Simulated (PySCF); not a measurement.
C$_{4}$H$_{9}$FOSi (SMILES C/C(=C/O[SiH3])CF)

Input

```
{"job": {"kind": "nmr", "xc": "PBE0", "basis": "pcSseg-1"}, "charge": 0, "multiplicity": 1}
C     -2.018882    -1.087374     0.665249
C     -0.907947    -0.141817     0.331995
C      0.355165    -0.536062     0.198543
O      1.356756     0.308090    -0.122901
Si     2.976963     0.157426    -0.060612
C     -1.293549     1.299005     0.154509
F     -2.001567     1.756992     1.246778
H     -1.638382    -2.090029     0.836290
H     -2.743642    -1.117762    -0.148240
H     -2.538469    -0.744706     1.558984
H      0.629794    -1.576947     0.322949
H      3.430537     0.039594     1.326316
H      3.341505     1.409509    -0.701732
H      3.409428    -1.032193    -0.798264
H     -0.410003     1.934677     0.055413
H     -1.955306     1.430542    -0.710709
```

Command:

```sh
OMP_NUM_THREADS=1 python probes_run.py task.json out
```

Geometry: GFN2-xTB.

Theory: PBE0/pcSseg-1, SCF density, gas phase, non-relativistic (PySCF).

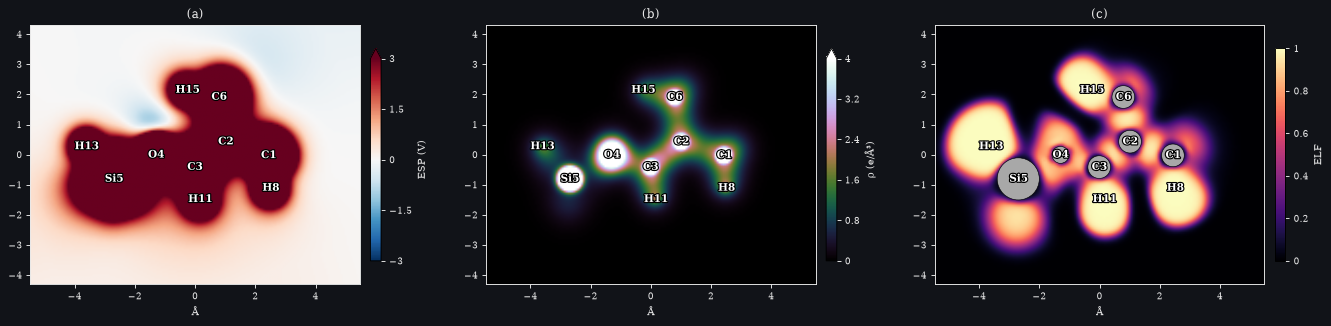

Figure 1. (a) molecular electrostatic potential; (b) electron density; (c) ELF on the plane of atoms C2, C1 and H8. Grey discs cover the atomic cores in the ELF map.

Read the bonding off the picture.

Answer. The plane passes through C, O, Si and H nuclei.
C–C (1.33 Å): the density is about 2.3 e/Å³ at the midpoint; the ELF peaks at about 0.95 between the atoms: a short, multiple covalent bond.
C–O (1.35 Å): the density is about 2.3 e/Å³ at the midpoint, with its minimum of 1.9 e/Å³ about 0.5 Å from C; the ELF peaks at about 0.90 between the atoms, as expected for a shared but strongly polarised pair.
Si–O (1.63 Å): ρ is about 1.1 e/Å³ halfway; the ELF peaks at about 0.90 between the atoms; a short, strongly polar bond.
C–H (1.08 Å): ρ is about 2.1 e/Å³ halfway; the ELF climbs to about 1 towards the hydrogen, as it does in any bond to H: a covalent bond by its length.
C–C (1.50 Å): ρ is about 1.7 e/Å³ halfway; the ELF peaks at about 0.95 between the atoms: a shared electron pair.
The ELF also peaks beside O4, away from the bonds: lone-pair regions.
In this plane, outside the dense part of the molecule, the potential is most negative (−1.0 V) near O4.

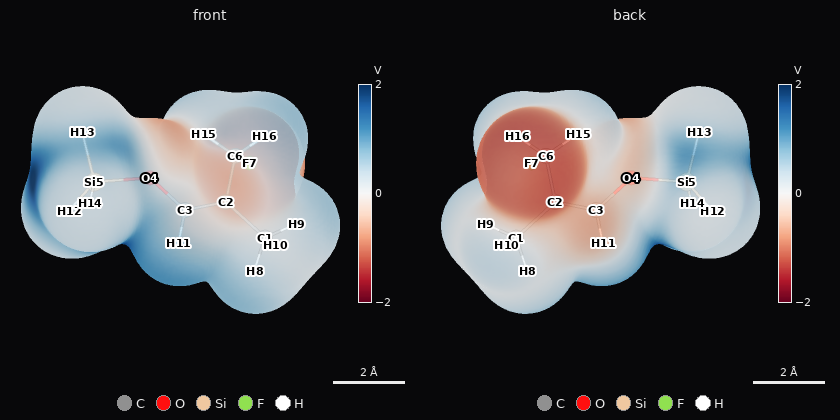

Figure 2. The electrostatic potential painted on the density surface at 0.002 e/bohr³, seen from the front and from behind; the colour scale runs from red (negative) to blue (positive).

Which sites attract a positive test charge, and which a negative one?

Answer. A positive charge is drawn to the negative regions and a negative charge to the positive ones. The most negative region (about −1.3 V, or −30 kcal/mol for a unit charge) lies over F7, the most positive (about +1.9 V, or +44 kcal/mol for a unit charge) over Si5.

How polar is the molecule by this calculation?

Answer. Its dipole moment is 2.46 D.

Cost: the PBE0/pcSseg-1 NMR shielding run behind this (16 atoms in its input) took 29 s of wall time on one thread of AMD EPYC 7R43, with a peak memory of 0.76 GiB. The host was shared, so the time is rough.
